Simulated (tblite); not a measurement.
# Geometry relaxation, with input and output: C4H14NSi2 (charge +1)

System: C4H14NSi2, charge +1, SMILES [SiH3]C[C@@H]1C[NH2+]C[SiH2]1.
Method: GFN2-xTB geometry optimisation, gas phase (tblite 0.8.0).

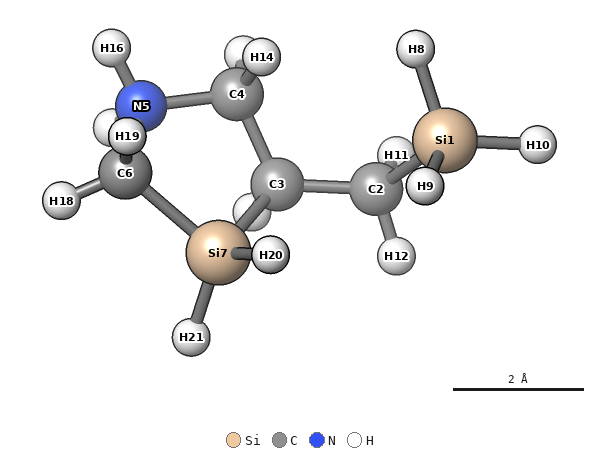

**Figure 1.** The input geometry (ball-and-stick view, seen at a tilt; atoms are numbered from 1 in the order of the input). Bond lengths as drawn: C–C 1.52 to 1.53 Å, C–H 1.09 to 1.11 Å, C–N 1.51 to 1.53 Å, C–Si 1.89 to 1.96 Å, H–N 1.03 Å and H–Si 1.47 to 1.48 Å.

Input
```
{"job": {"xc": "GFN2-xTB", "basis": "xTB", "kind": "relax"}, "charge": 1, "multiplicity": 1}
Si     2.732500    -0.647400     0.152900
C      1.644800     0.827500     0.623000
C      0.129100     0.753100     0.481600
C     -0.578400    -0.398600     1.200500
N     -2.018700    -0.392800     0.763500
C     -2.123000    -0.331200    -0.764700
Si    -0.617300     0.676600    -1.324400
H      2.195100    -1.805000     0.906400
H      2.552200    -0.922700    -1.288600
H      4.134300    -0.391100     0.506500
H      1.863300     1.027400     1.687100
H      2.019200     1.686700     0.074500
H     -0.290600     1.696800     0.892300
H     -0.185900    -1.396900     0.947200
H     -0.577700    -0.270900     2.297700
H     -2.519500    -1.216500     1.128800
H     -2.492300     0.428200     1.174100
H     -3.082100     0.119900    -1.003500
H     -2.073500    -1.360200    -1.112200
H      0.259900    -0.110100    -2.214200
H     -0.980500     2.044100    -1.767300
```

The first line tells a small driver script what to run in tblite; the rest is the geometry in Å.

Launched with:
```bash
OMP_NUM_THREADS=1 python <driver script> task.json out
```

Output
```
step      E/eV     max force
  0    -589.06394    1.554
  1    -589.15719    0.711
  2    -589.19210    0.275
  3    -589.20189    0.275
  4    -589.21451    0.188
  5    -589.22035    0.174
  6    -589.22529    0.149
  7    -589.22951    0.172
  8    -589.23394    0.140
  9    -589.23667    0.107
 10    -589.23825    0.097
 11    -589.23963    0.087
 12    -589.24136    0.090
 13    -589.24314    0.090
 14    -589.24445    0.086
 15    -589.24535    0.077
 16    -589.24624    0.067
 17    -589.24720    0.070
 18    -589.24801    0.052
 19    -589.24864    0.055
 20    -589.24928    0.060
 21    -589.25002    0.078
 22    -589.25071    0.061
 23    -589.25117    0.046
 24    -589.25149    0.045
 25    -589.25185    0.053
 26    -589.25229    0.062
 27    -589.25268    0.044
 28    -589.25297    0.034
 29    -589.25297    0.034
 30    -589.25310    0.030
 31    -589.25357    0.027
 32    -589.25364    0.027
 33    -589.25396    0.032
 34    -589.25410    0.035
 35    -589.25429    0.027
 36    -589.25443    0.029
 37    -589.25459    0.024
 38    -589.25476    0.038
 39    -589.25495    0.042
 40    -589.25515    0.034
 41    -589.25536    0.036
 42    -589.25560    0.036
 43    -589.25589    0.044
 44    -589.25622    0.047
 45    -589.25652    0.037
 46    -589.25681    0.035
 47    -589.25711    0.047
 48    -589.25753    0.050
 49    -589.25807    0.063
 50    -589.25871    0.051
 51    -589.25933    0.064
 52    -589.25987    0.062
 53    -589.26040    0.049
 54    -589.26094    0.053
 55    -589.26148    0.051
 56    -589.26207    0.061
 57    -589.26274    0.056
 58    -589.26341    0.070
 59    -589.26391    0.053
 60    -589.26422    0.042
 61    -589.26442    0.038
 62    -589.26459    0.032
 63    -589.26477    0.033
 64    -589.26498    0.047
 65    -589.26522    0.064
 66    -589.26550    0.067
 67    -589.26584    0.055
 68    -589.26628    0.043
 69    -589.26661    0.050
 70    -589.26718    0.067
 71    -589.26769    0.066
 72    -589.26813    0.040
 73    -589.26847    0.042
 74    -589.26885    0.051
 75    -589.26926    0.043
 76    -589.26961    0.041
 77    -589.26984    0.047
 78    -589.27009    0.042
 79    -589.27037    0.038
 80    -589.27083    0.042
 81    -589.27098    0.042
 82    -589.27115    0.034
 83    -589.27128    0.026
 84    -589.27145    0.027
 85    -589.27157    0.029
 86    -589.27168    0.031
 87    -589.27180    0.027
 88    -589.27196    0.026
 89    -589.27212    0.025
 90    -589.27224    0.018
 91    -589.27231    0.020
 92    -589.27238    0.019
 93    -589.27248    0.022
 94    -589.27263    0.027
 95    -589.27274    0.022
 96    -589.27279    0.022
 97    -589.27285    0.021
 98    -589.27293    0.020
 99    -589.27304    0.033
100    -589.27316    0.038
101    -589.27330    0.033
102    -589.27343    0.025
103    -589.27355    0.026
104    -589.27364    0.026
105    -589.27372    0.028
106    -589.27382    0.025
107    -589.27396    0.025
108    -589.27413    0.026
109    -589.27429    0.029
110    -589.27442    0.030
111    -589.27454    0.033
112    -589.27468    0.040
113    -589.27487    0.033
114    -589.27518    0.028
115    -589.27525    0.025
116    -589.27537    0.021
117    -589.27548    0.023
118    -589.27565    0.032
119    -589.27578    0.031
120    -589.27589    0.021
121    -589.27598    0.027
122    -589.27607    0.026
123    -589.27616    0.018
124    -589.27621    0.015
125    -589.27625    0.015
126    -589.27629    0.014
127    -589.27633    0.015
128    -589.27636    0.011
129    -589.27639    0.010
130    -589.27641    0.010
131    -589.27643    0.012
132    -589.27645    0.010
133    -589.27647    0.009
134    -589.27648    0.008
135    -589.27649    0.008
136    -589.27651    0.007
137    -589.27652    0.006
138    -589.27652    0.004
139    -589.27653    0.004
140    -589.27653    0.004
141    -589.27653    0.004
142    -589.27654    0.003
```

Trajectory as extended XYZ (Å, eV, eV/Å), 11 of the 12 frames kept, from step=0 to step=142
```
21
Properties=species:S:1:pos:R:3:forces:R:3 step=0 energy=-589.06394
Si    2.7325   -0.6474    0.1529    0.1960  -0.7470  -0.2700
C     1.6448    0.8275    0.6230   -0.0580   0.0720   0.7690
C     0.1291    0.7531    0.4816   -0.7610   0.2150  -0.6710
C    -0.5784   -0.3986    1.2005   -0.3160  -0.1420   0.3280
N    -2.0187   -0.3928    0.7635   -0.1360   0.0970  -0.4780
C    -2.1230   -0.3312   -0.7647   -0.3420  -0.3060   1.4620
Si   -0.6173    0.6766   -1.3244    1.3590   0.6950  -0.2920
H     2.1951   -1.8050    0.9064    0.1340   0.1190  -0.0860
H     2.5522   -0.9227   -1.2886    0.0550   0.0660   0.2320
H     4.1343   -0.3911    0.5065   -0.3020   0.0190  -0.0570
H     1.8633    1.0274    1.6871   -0.0500   0.0730  -0.2780
H     2.0192    1.6867    0.0745   -0.1830   0.1690  -0.0360
H    -0.2906    1.6968    0.8923    0.2200  -0.3160   0.0980
H    -0.1859   -1.3969    0.9472    0.1410   0.5000   0.0380
H    -0.5777   -0.2709    2.2977    0.1760  -0.1290  -0.3480
H    -2.5195   -1.2165    1.1288    0.1720   0.1320  -0.1110
H    -2.4923    0.4282    1.1741    0.2370  -0.1130  -0.2510
H    -3.0821    0.1199   -1.0035    0.0000  -0.2430  -0.1430
H    -2.0735   -1.3602   -1.1122   -0.1840   0.0970  -0.1320
H     0.2599   -0.1101   -2.2142   -0.3780   0.2070   0.1480
H    -0.9805    2.0441   -1.7673    0.0200  -0.4680   0.0770
21
Properties=species:S:1:pos:R:3:forces:R:3 step=12 energy=-589.24136
Si    2.6966   -0.6934    0.1532   -0.0380   0.0640   0.0150
C     1.6183    0.8152    0.6601    0.0480   0.0010   0.0120
C     0.0983    0.7781    0.4786    0.0660   0.0120   0.0340
C    -0.5835   -0.3844    1.1973    0.0430   0.0070  -0.0080
N    -2.0074   -0.3894    0.7620   -0.0570  -0.0090  -0.0400
C    -2.1038   -0.3384   -0.7215    0.0760   0.0370  -0.0300
Si   -0.5617    0.6990   -1.3235   -0.0480  -0.0180   0.0040
H     2.2171   -1.8572    0.9063   -0.0170  -0.0340  -0.0010
H     2.5434   -0.9252   -1.2832   -0.0610  -0.0120   0.0000
H     4.0725   -0.3773    0.4989    0.0090   0.0150   0.0210
H     1.8383    1.0362    1.7096   -0.0290  -0.0200  -0.0650
H     1.9737    1.6781    0.0935    0.0510  -0.0200   0.0570
H    -0.2819    1.7037    0.9344   -0.0340   0.0090  -0.0340
H    -0.1262   -1.3309    0.9078   -0.0070   0.0010  -0.0150
H    -0.5340   -0.2861    2.2848    0.0030  -0.0220  -0.0410
H    -2.5065   -1.2005    1.1368   -0.0200  -0.0550   0.0480
H    -2.4575    0.4492    1.1396    0.0100   0.0540   0.0150
H    -3.0614    0.0907   -1.0086    0.0420  -0.0740   0.0110
H    -2.0663   -1.3526   -1.1143   -0.0100   0.0240   0.0390
H     0.2148   -0.1042   -2.2537   -0.0070   0.0100   0.0070
H    -0.9918    2.0063   -1.7967   -0.0200   0.0330  -0.0280
21
Properties=species:S:1:pos:R:3:forces:R:3 step=25 energy=-589.25185
Si    2.6743   -0.6985    0.1614    0.0150  -0.0290   0.0010
C     1.6219    0.8175    0.6778   -0.0330   0.0100  -0.0240
C     0.1074    0.7928    0.4674   -0.0430   0.0030  -0.0070
C    -0.5684   -0.3781    1.1776   -0.0110  -0.0110  -0.0010
N    -1.9986   -0.3768    0.7627    0.0280  -0.0010   0.0450
C    -2.0892   -0.3480   -0.7201   -0.0010  -0.0170   0.0300
Si   -0.5698    0.7133   -1.3325    0.0170   0.0130   0.0080
H     2.2054   -1.8774    0.9026   -0.0030   0.0190   0.0150
H     2.4649   -0.9331   -1.2690    0.0100   0.0070   0.0100
H     4.0485   -0.3713    0.5071    0.0060  -0.0280  -0.0310
H     1.8173    1.0165    1.7338    0.0010  -0.0130   0.0160
H     2.0090    1.6825    0.1398    0.0160   0.0280  -0.0030
H    -0.2863    1.7142    0.9205    0.0020   0.0200   0.0020
H    -0.1183   -1.3194    0.8624   -0.0030  -0.0130  -0.0060
H    -0.4972   -0.3024    2.2645   -0.0120   0.0050   0.0010
H    -2.4971   -1.1812    1.1580   -0.0080   0.0140  -0.0100
H    -2.4346    0.4733    1.1353    0.0050   0.0020  -0.0230
H    -3.0609    0.0375   -1.0162    0.0100  -0.0090  -0.0140
H    -2.0207   -1.3692   -1.0875    0.0080  -0.0050  -0.0120
H     0.2040   -0.0865   -2.2664    0.0060   0.0060  -0.0140
H    -1.0205    2.0113   -1.8178   -0.0110   0.0000   0.0160
21
Properties=species:S:1:pos:R:3:forces:R:3 step=38 energy=-589.25476
Si    2.6704   -0.6996    0.1599    0.0020  -0.0080  -0.0010
C     1.6203    0.8197    0.6797    0.0110  -0.0040  -0.0020
C     0.1048    0.7962    0.4699    0.0080   0.0040  -0.0220
C    -0.5690   -0.3773    1.1783   -0.0050   0.0050   0.0110
N    -1.9971   -0.3739    0.7627   -0.0040  -0.0020  -0.0160
C    -2.0794   -0.3600   -0.7200   -0.0010   0.0030  -0.0170
Si   -0.5709    0.7175   -1.3304    0.0150   0.0110  -0.0170
H     2.1984   -1.8629    0.9223   -0.0030  -0.0030   0.0020
H     2.4579   -0.9393   -1.2685   -0.0210  -0.0040   0.0020
H     4.0567   -0.3975    0.4765    0.0010   0.0080  -0.0010
H     1.8144    1.0072    1.7386    0.0000   0.0000   0.0030
H     2.0119    1.6893    0.1509   -0.0080   0.0050   0.0000
H    -0.2895    1.7187    0.9215    0.0140  -0.0070   0.0110
H    -0.1169   -1.3180    0.8631   -0.0160  -0.0010  -0.0080
H    -0.5017   -0.3035    2.2646    0.0100   0.0140   0.0340
H    -2.5046   -1.1695    1.1641   -0.0020   0.0070  -0.0010
H    -2.4286    0.4854    1.1192    0.0050  -0.0100  -0.0020
H    -3.0497    0.0176   -1.0288   -0.0180  -0.0160  -0.0010
H    -2.0011   -1.3828   -1.0815    0.0150  -0.0030   0.0050
H     0.2045   -0.0655   -2.2781    0.0020   0.0140   0.0040
H    -1.0397    2.0151   -1.8027   -0.0030  -0.0130   0.0170
21
Properties=species:S:1:pos:R:3:forces:R:3 step=51 energy=-589.25933
Si    2.6598   -0.7166    0.1492   -0.0210  -0.0030   0.0060
C     1.6310    0.8103    0.6809   -0.0270   0.0260   0.0060
C     0.1140    0.7961    0.4768   -0.0350   0.0010   0.0530
C    -0.5803   -0.3640    1.1913    0.0000  -0.0170   0.0270
N    -2.0000   -0.3614    0.7476    0.0000  -0.0030   0.0010
C    -2.0436   -0.3939   -0.7347   -0.0110  -0.0040  -0.0190
Si   -0.5711    0.7440   -1.3208   -0.0070  -0.0070   0.0100
H     2.1991   -1.8468    0.9633    0.0160  -0.0480   0.0140
H     2.3671   -0.9906   -1.2587   -0.0020  -0.0110  -0.0140
H     4.0615   -0.4189    0.3928   -0.0070   0.0050  -0.0060
H     1.8347    0.9942    1.7384   -0.0200  -0.0170   0.0150
H     2.0178    1.6844    0.1573    0.0190  -0.0010  -0.0350
H    -0.2675    1.7201    0.9339    0.0030   0.0380   0.0120
H    -0.1347   -1.3166    0.9045    0.0240   0.0080  -0.0310
H    -0.5342   -0.2727    2.2779    0.0140   0.0250   0.0180
H    -2.5276   -1.1367    1.1627    0.0230  -0.0200  -0.0020
H    -2.4335    0.5118    1.0653    0.0130   0.0110   0.0000
H    -3.0257   -0.0814   -1.0771   -0.0080   0.0110  -0.0180
H    -1.9018   -1.4217   -1.0619    0.0250  -0.0010   0.0050
H     0.2271    0.0361   -2.3039    0.0040  -0.0060  -0.0250
H    -1.1008    2.0413   -1.7238   -0.0020   0.0120  -0.0170
21
Properties=species:S:1:pos:R:3:forces:R:3 step=77 energy=-589.26984
Si    2.5661   -0.7927    0.1400    0.0040  -0.0160  -0.0080
C     1.6327    0.7927    0.6867    0.0060   0.0150   0.0050
C     0.1119    0.8634    0.5129   -0.0030  -0.0140  -0.0020
C    -0.5943   -0.2881    1.2304   -0.0230  -0.0060  -0.0090
N    -1.9850   -0.3752    0.7070   -0.0080  -0.0220  -0.0070
C    -1.9340   -0.4551   -0.7731    0.0020  -0.0060  -0.0030
Si   -0.5803    0.8465   -1.2874   -0.0140  -0.0130  -0.0210
H     2.2355   -1.8646    1.0871    0.0020  -0.0030   0.0170
H     2.0629   -1.1826   -1.1827   -0.0080   0.0120   0.0050
H     3.9899   -0.4972    0.1434   -0.0260  -0.0010  -0.0070
H     1.8647    0.9610    1.7407   -0.0030   0.0070   0.0170
H     2.0661    1.6397    0.1555   -0.0120   0.0170  -0.0260
H    -0.2167    1.8013    0.9823    0.0060  -0.0180  -0.0060
H    -0.0927   -1.2300    1.0029    0.0010   0.0230   0.0140
H    -0.6161   -0.1522    2.3141    0.0080  -0.0030  -0.0280
H    -2.4813   -1.1734    1.1161   -0.0160  -0.0200   0.0060
H    -2.4914    0.4761    0.9743    0.0250  -0.0090  -0.0230
H    -2.9234   -0.2873   -1.1911    0.0270   0.0190   0.0340
H    -1.6314   -1.4632   -1.0526   -0.0070   0.0220   0.0220
H     0.2663    0.2990   -2.3306    0.0130   0.0090   0.0020
H    -1.2584    2.0989   -1.6149    0.0240   0.0060   0.0160
21
Properties=species:S:1:pos:R:3:forces:R:3 step=90 energy=-589.27224
Si    2.5340   -0.8096    0.1439   -0.0030  -0.0060  -0.0030
C     1.6329    0.7969    0.6852    0.0000  -0.0070  -0.0010
C     0.1116    0.8724    0.5200    0.0010  -0.0020  -0.0010
C    -0.5946   -0.2764    1.2415   -0.0080  -0.0070  -0.0080
N    -1.9742   -0.3925    0.6944   -0.0030  -0.0010   0.0040
C    -1.9027   -0.4688   -0.7846   -0.0080   0.0050   0.0060
Si   -0.5760    0.8643   -1.2815    0.0150   0.0070   0.0060
H     2.2432   -1.8544    1.1344    0.0090   0.0090   0.0060
H     1.9560   -1.2278   -1.1408   -0.0050   0.0020   0.0080
H     3.9568   -0.5283    0.0599   -0.0030   0.0030  -0.0030
H     1.8734    0.9751    1.7359    0.0100   0.0130  -0.0080
H     2.0649    1.6341    0.1364   -0.0020  -0.0050   0.0080
H    -0.2110    1.8126    0.9868   -0.0010  -0.0100   0.0140
H    -0.0753   -1.2142    1.0424    0.0030   0.0020  -0.0110
H    -0.6368   -0.1229    2.3217   -0.0100  -0.0010  -0.0120
H    -2.4641   -1.1999    1.0947    0.0040   0.0050   0.0080
H    -2.4986    0.4510    0.9497    0.0060  -0.0060   0.0040
H    -2.8910   -0.3141   -1.2070   -0.0060   0.0050  -0.0140
H    -1.5810   -1.4703   -1.0629    0.0070   0.0060   0.0060
H     0.2910    0.3719   -2.3344    0.0010  -0.0130  -0.0030
H    -1.2676    2.1178   -1.5744   -0.0060   0.0000  -0.0040
21
Properties=species:S:1:pos:R:3:forces:R:3 step=103 energy=-589.27355
Si    2.5230   -0.8141    0.1538    0.0070   0.0090   0.0030
C     1.6342    0.8027    0.6837    0.0050  -0.0030   0.0080
C     0.1115    0.8738    0.5292    0.0030  -0.0030   0.0080
C    -0.5941   -0.2829    1.2395    0.0010  -0.0030  -0.0030
N    -1.9715   -0.3985    0.6879   -0.0120  -0.0020  -0.0080
C    -1.8949   -0.4630   -0.7907   -0.0060   0.0020  -0.0090
Si   -0.5690    0.8744   -1.2740   -0.0060  -0.0020  -0.0100
H     2.2695   -1.8352    1.1788    0.0070   0.0120  -0.0090
H     1.8936   -1.2500   -1.1015    0.0060  -0.0230   0.0100
H     3.9411   -0.5335    0.0091   -0.0070  -0.0010  -0.0040
H     1.8890    1.0002    1.7271   -0.0060  -0.0030   0.0080
H     2.0601    1.6308    0.1166   -0.0030  -0.0050   0.0020
H    -0.2133    1.8074    1.0069   -0.0010   0.0050  -0.0040
H    -0.0728   -1.2181    1.0347    0.0100  -0.0010  -0.0070
H    -0.6433   -0.1381    2.3203    0.0080   0.0000   0.0000
H    -2.4592   -1.2104    1.0806   -0.0040  -0.0120   0.0110
H    -2.5002    0.4397    0.9497    0.0000   0.0150   0.0010
H    -2.8803   -0.3063   -1.2196   -0.0060  -0.0070   0.0060
H    -1.5673   -1.4612   -1.0744   -0.0080   0.0050   0.0020
H     0.2960    0.3732   -2.3246    0.0130   0.0070  -0.0060
H    -1.2612    2.1260   -1.5719    0.0000   0.0090   0.0000
21
Properties=species:S:1:pos:R:3:forces:R:3 step=116 energy=-589.27537
Si    2.5227   -0.8128    0.1725    0.0000  -0.0020  -0.0020
C     1.6318    0.8095    0.6823   -0.0160   0.0000   0.0100
C     0.1082    0.8701    0.5316   -0.0130  -0.0010  -0.0070
C    -0.5904   -0.3010    1.2241    0.0020   0.0000   0.0020
N    -1.9729   -0.4001    0.6814    0.0100   0.0000   0.0120
C    -1.9029   -0.4500   -0.7984    0.0040   0.0050   0.0090
Si   -0.5685    0.8835   -1.2727    0.0120   0.0090  -0.0060
H     2.3367   -1.7886    1.2518    0.0050  -0.0020   0.0110
H     1.8396   -1.3257   -1.0252   -0.0070   0.0010  -0.0050
H     3.9247   -0.5230   -0.0701    0.0080   0.0110   0.0010
H     1.8863    1.0188    1.7232    0.0090  -0.0020   0.0120
H     2.0513    1.6344    0.1060    0.0000  -0.0090   0.0030
H    -0.2263    1.7951    1.0197    0.0110  -0.0010  -0.0010
H    -0.0720   -1.2315    0.9907    0.0030   0.0000   0.0100
H    -0.6292   -0.1815    2.3084    0.0110   0.0020  -0.0020
H    -2.4641   -1.2121    1.0709   -0.0010   0.0060  -0.0080
H    -2.4905    0.4416    0.9559   -0.0020  -0.0090  -0.0070
H    -2.8904   -0.2894   -1.2206   -0.0040   0.0030  -0.0060
H    -1.5763   -1.4456   -1.0913   -0.0190  -0.0070  -0.0060
H     0.3171    0.3816   -2.3059   -0.0030  -0.0030  -0.0190
H    -1.2438    2.1433   -1.5733   -0.0090  -0.0020  -0.0010
21
Properties=species:S:1:pos:R:3:forces:R:3 step=129 energy=-589.27639
Si    2.5439   -0.8001    0.1856    0.0020  -0.0020   0.0020
C     1.6304    0.8120    0.6872    0.0040  -0.0020   0.0000
C     0.1083    0.8571    0.5228    0.0040   0.0040  -0.0030
C    -0.5831   -0.3205    1.2099    0.0050   0.0050   0.0000
N    -1.9744   -0.4004    0.6878    0.0040  -0.0010  -0.0060
C    -1.9322   -0.4303   -0.7943    0.0020   0.0020  -0.0070
Si   -0.5641    0.8661   -1.2827   -0.0050   0.0010  -0.0090
H     2.3644   -1.7717    1.2702    0.0060  -0.0020  -0.0010
H     1.8729   -1.3235   -1.0149    0.0040   0.0020   0.0060
H     3.9428   -0.4858   -0.0487   -0.0040  -0.0030  -0.0010
H     1.8747    1.0242    1.7303    0.0000  -0.0010   0.0000
H     2.0475    1.6397    0.1134   -0.0040   0.0010   0.0040
H    -0.2378    1.7784    1.0100   -0.0010   0.0020   0.0000
H    -0.0727   -1.2500    0.9558   -0.0060  -0.0010   0.0040
H    -0.6012   -0.2144    2.2960   -0.0030  -0.0040   0.0030
H    -2.4688   -1.2124    1.0725   -0.0010   0.0020   0.0030
H    -2.4787    0.4429    0.9811   -0.0010  -0.0070   0.0010
H    -2.9208   -0.2261   -1.1952    0.0000   0.0000   0.0010
H    -1.6525   -1.4332   -1.1101    0.0000   0.0010   0.0040
H     0.3066    0.3313   -2.3129   -0.0040  -0.0050  -0.0050
H    -1.2142    2.1339   -1.6027   -0.0010   0.0060   0.0040
21
Properties=species:S:1:pos:R:3:forces:R:3 step=142 energy=-589.27654
Si    2.5440   -0.8020    0.1891    0.0000  -0.0010  -0.0010
C     1.6313    0.8112    0.6886   -0.0010  -0.0010   0.0000
C     0.1095    0.8575    0.5216   -0.0020  -0.0010   0.0000
C    -0.5831   -0.3193    1.2091   -0.0030  -0.0010   0.0000
N    -1.9737   -0.4012    0.6851    0.0000   0.0010   0.0010
C    -1.9307   -0.4300   -0.7970   -0.0010  -0.0010   0.0020
Si   -0.5650    0.8691   -1.2839    0.0020   0.0000   0.0010
H     2.3788   -1.7682    1.2805    0.0010   0.0010  -0.0010
H     1.8625   -1.3331   -1.0019   -0.0010   0.0010   0.0000
H     3.9397   -0.4876   -0.0625    0.0010   0.0010  -0.0010
H     1.8737    1.0229    1.7322   -0.0010   0.0000   0.0000
H     2.0494    1.6393    0.1163    0.0010  -0.0010   0.0000
H    -0.2365    1.7792    1.0085    0.0000   0.0010   0.0000
H    -0.0726   -1.2495    0.9578    0.0000   0.0000   0.0010
H    -0.6037   -0.2123    2.2952    0.0000   0.0000  -0.0010
H    -2.4668   -1.2143    1.0695    0.0000   0.0030  -0.0010
H    -2.4802    0.4406    0.9787    0.0000  -0.0020   0.0010
H    -2.9195   -0.2275   -1.1982    0.0000   0.0000   0.0010
H    -1.6490   -1.4323   -1.1125    0.0010  -0.0010  -0.0010
H     0.2998    0.3357   -2.3199    0.0010  -0.0010  -0.0010
H    -1.2165    2.1387   -1.5950    0.0010   0.0020  -0.0010
```

Results in brief

| quantity | value |
| --- | --- |
| outcome | converged |
| total energy | −589.2765 eV |
| hardware | 1 CPU thread, shared host |
| wall time | 1.1 s |
| peak memory | 0.18 GiB |

Hardware used: one thread of Arm Neoverse V1. The machine was shared with other jobs.
